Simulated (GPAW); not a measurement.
# Electron transmission: ethenedithiol between two Al chains

The transmission of ethenedithiol between two Al chains, at zero bias (PBE in GPAW, DZP basis). The grey steps count the channels that the perfect lead has open at each energy, the most that could pass. The atoms stand where they were built, without relaxation. Both spins are treated alike.

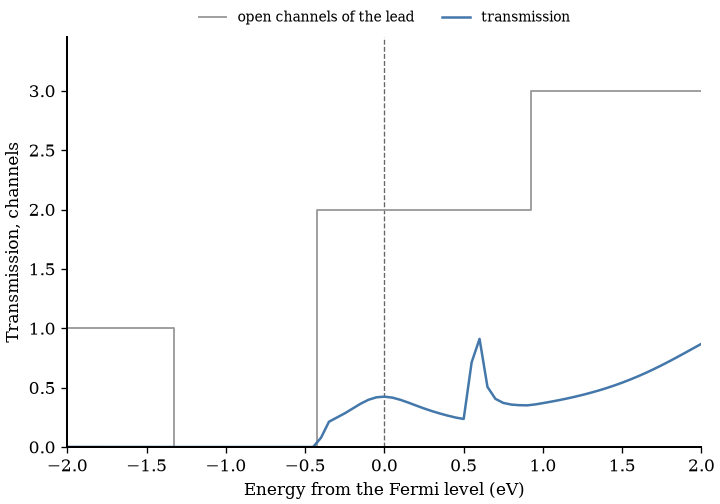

At the Fermi level the lead offers two channels for each spin, of which 0.424 gets through. That makes a conductance of 0.424 G₀ (G₀ = 2e²/h) at low temperature; averaged over the energies that count at 500 K it is 0.408 G₀. The leads are straight, evenly spaced chains, which a free chain of such atoms needn't be. Semilocal functionals put molecular levels too close to the Fermi level, which as a rule makes such conductances too large.

Values given without a source come from calculations.

Measured cost: 70 s on 1 thread of Intel Xeon Platinum 8488C (Sapphire Rapids), shared host (GPAW, transmission, PBE, LCAO, Al6HCS, 18 atoms, k-mesh 1×1×3, basis dzp, transverse mesh 1×1).
